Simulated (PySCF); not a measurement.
## Excited-state calculation, with input and output: C5H10B2Cl2

C5H10B2Cl2, computed with TDDFT PBE0/def2-SVPD, vertical, gas phase, core orbitals frozen in the response (PySCF 2.14.0).

The geometry comes from this level: PBE0-D3(BJ)/def2-SVP. It belongs to a series of runs on one base structure; here: H on C replaced by BCl2.

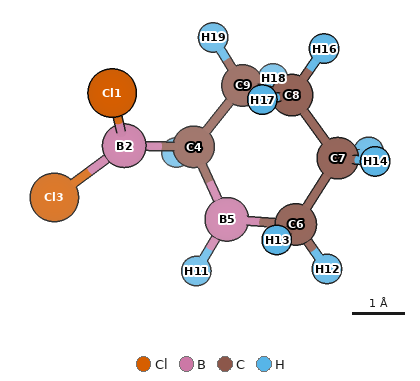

*The structure as given in the input (ball-and-stick view, seen at a tilt; atoms are numbered from 1 in the order of the input).*

Bond lengths as drawn: B–C 1.56 to 1.58 Å, B–Cl 1.76 Å, B–H 1.21 Å, C–C 1.52 to 1.54 Å and C–H 1.10 to 1.11 Å.

Input file:
```
{"job": {"kind": "uv", "xc": "PBE0", "basis": "def2-SVPD", "ip": true}, "charge": 0, "multiplicity": 1}
Cl     4.453178     0.820229     2.663493
B      4.742897     1.065864     0.944737
Cl     6.264938     1.823583     0.497236
C      3.697070     0.642758    -0.128882
B      3.114779     1.989150    -0.711102
C      1.612487     2.352280    -0.504803
C      0.694836     1.206619    -0.080206
C      1.381871     0.255499     0.892505
C      2.631717    -0.382613     0.293417
H      4.341673     0.280390    -0.956298
H      3.862047     2.768911    -1.259133
H      1.208374     2.933028    -1.350733
H      1.687425     3.103976     0.314956
H     -0.238018     1.593700     0.361615
H      0.388799     0.638180    -0.976560
H      0.681379    -0.536142     1.203973
H      1.656319     0.799436     1.813887
H      2.334003    -0.963393    -0.596678
H      3.052941    -1.110668     1.004884
```

The first line tells a small driver script what to run in PySCF; the rest is the geometry in Å.

Hardware: 1 CPU thread, shared host.

Command:
```bash
OMP_NUM_THREADS=1 python <driver script> task.json out
```

The program's output:
```
coarse grid: 17056 points
cycle   1  E = -1165.5165856371  dE =  9.236e-01  |g| = 4.564e-01  |ddm| = 6.492e+00
cycle   2  E = -1165.4953616555  dE =  2.122e-02  |g| = 5.511e-01  |ddm| = 1.714e+00
cycle   3  E = -1165.5752187929  dE = -7.986e-02  |g| = 6.044e-02  |ddm| = 8.830e-01
cycle   4  E = -1165.5761369205  dE = -9.181e-04  |g| = 1.751e-02  |ddm| = 1.888e-01
cycle   5  E = -1165.5762130097  dE = -7.609e-05  |g| = 5.703e-03  |ddm| = 4.381e-02
cycle   6  E = -1165.5762213449  dE = -8.335e-06  |g| = 1.563e-03  |ddm| = 1.379e-02
final grid: 155672 points
cycle   7  E = -1165.7044612313  dE = -4.297e-05  |g| = 9.209e-03  |ddm| = 1.561e-01
cycle   8  E = -1165.7044421442  dE =  1.909e-05  |g| = 1.253e-02  |ddm| = 3.067e-02
cycle   9  E = -1165.7044844177  dE = -4.227e-05  |g| = 7.746e-04  |ddm| = 1.920e-02
cycle  10  E = -1165.7044845597  dE = -1.420e-07  |g| = 2.428e-04  |ddm| = 2.431e-03
cycle  11  E = -1165.7044845748  dE = -1.508e-08  |g| = 7.182e-05  |ddm| = 6.070e-04
cycle  12  E = -1165.7044845761  dE = -1.380e-09  |g| = 1.873e-05  |ddm| = 2.023e-04
cycle  13  E = -1165.7044845762  dE = -1.041e-10  |g| = 3.330e-06  |ddm| = 4.779e-05
```

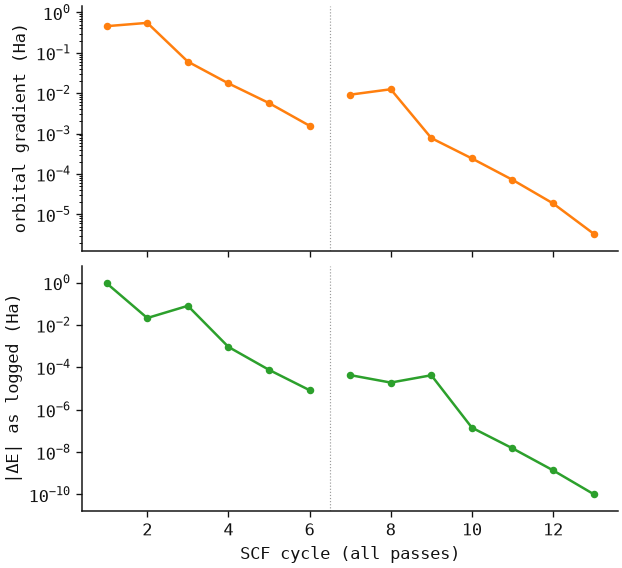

*Convergence of the self-consistent field: orbital gradient and size of the energy change against the SCF cycle. The dotted line marks the change from a coarse to the final integration grid.*

The first 6 cycles use a coarse grid, the final grid takes over at cycle 7, and the field converges after 13 cycles in all.

```
converged SCF energy = -1165.7044845762

Static polarisability (au): isotropic 109.434, principal 91.998 110.719 125.586

Singlet excitations
state   eV       nm        f      main configurations
  1   5.1430    241.1   0.03198   H->L 0.95
  2   5.4445    227.7   0.00199   H-1->L 0.94
  3   5.8177    213.1   0.00040   H-2->L 0.64, H-3->L 0.30
  4   5.9169    209.5   0.00707   H-3->L 0.58, H-2->L 0.26
  5   6.4182    193.2   0.02902   H->L+1 0.79
  6   6.5750    188.6   0.00835   H-4->L 0.79
  7   6.7548    183.5   0.00951   H-1->L+1 0.70, H-5->L 0.10, H-6->L 0.08
  8   6.8394    181.3   0.07052   H-5->L 0.78, H-1->L+1 0.12
  9   7.0279    176.4   0.01480   H-6->L 0.83
 10   7.2865    170.2   0.00733   H->L+2 0.38, H-7->L 0.23, H-3->L+1 0.18

Triplet excitations (Tamm-Dancoff, eV): 4.6182 5.0318 5.5669 5.6685
Vertical ionisation energy (delta-SCF) = 9.8449 eV
Vertical electron affinity (delta-SCF) = 0.1404 eV
```

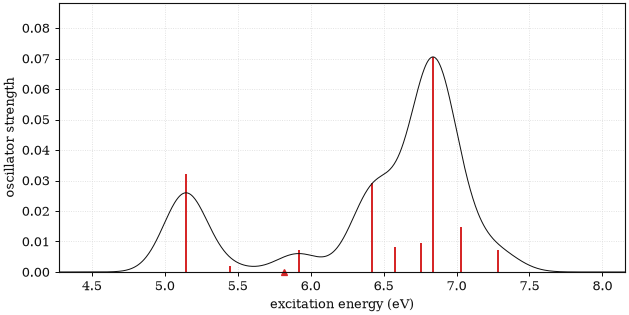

*Computed excitations as sticks (degenerate states added up, dark ones marked on the axis), with a Gaussian envelope of 0.35 eV full width at half maximum, scaled to the tallest.*

Of the 10 states the lowest lies at 5.14 eV (f = 0.032); the strongest line is at 6.84 eV, or 181 nm (f = 0.071).

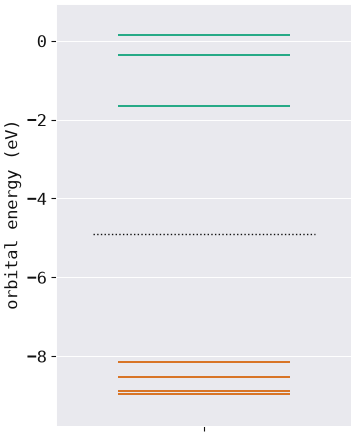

*Orbital energies near the frontier; the dotted line parts filled from empty levels, and levels within 0.02 eV of each other stand side by side.*

Highest filled −8.14 eV, lowest empty −1.67 eV, 6.47 eV apart.

Summary:

```tsv
quantity	value
outcome	converged
total energy	−1165.704485 hartree
HOMO	−8.14 eV
LUMO	−1.67 eV
dipole moment	2.05 D
mean polarisability	109.43 a.u.
vertical ionisation energy	9.84 eV
vertical electron affinity	0.14 eV
lowest singlet excitation	5.14 eV
wall time	16 min
peak memory	1.1 GiB
```

Hardware used: one thread of Arm Neoverse N1. The machine was shared with other jobs.
